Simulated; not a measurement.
# Match the bands to the compounds

PtSeS and PtTeSe in single layers of one structure, both computed with PBE. They differ in one element alone, S and Te, which stand in one column of the periodic table. Each panel has its zero at its own valence-band top.

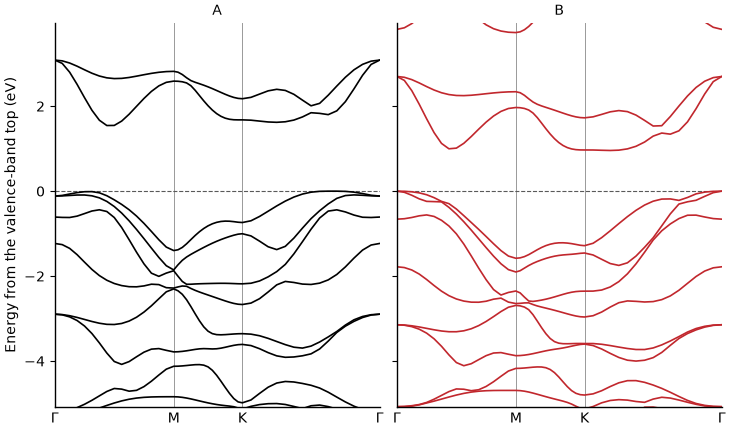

**Which panel shows which compound? The gap falls down the column in these runs.**

A is PtSeS and B is PtTeSe.

| compound | a (Å) | gap on the path (eV) | kind | valence top | conduction bottom |
| --- | --- | --- | --- | --- | --- |
| PtSeS | 3.62 | 1.55 | indirect | between Γ and K (about 38 % of the way from Γ) | between Γ and M (about 44 % of the way from Γ) |
| PtTeSe | 3.85 | 0.96 | indirect | Γ | between K and Γ (about 19 % of the way from K) |

Both gaps are indirect on this path. Spin–orbit coupling is left out, which matters most for the heaviest of them.

Wall times of the underlying runs (SCF, bands and DOS, PBE-D3(BJ), 3 atoms, cutoff 420 eV), on shared hosts:

| formula | k-mesh | hardware | wall time |
| --- | --- | --- | --- |
| PtSeS | 18×18×1 | 2 threads of Intel Xeon 6975P-C (Granite Rapids) | 9.8 s |
| TePtSe | 12×12×1 | 2 threads of Arm Neoverse N1 | 50 s |
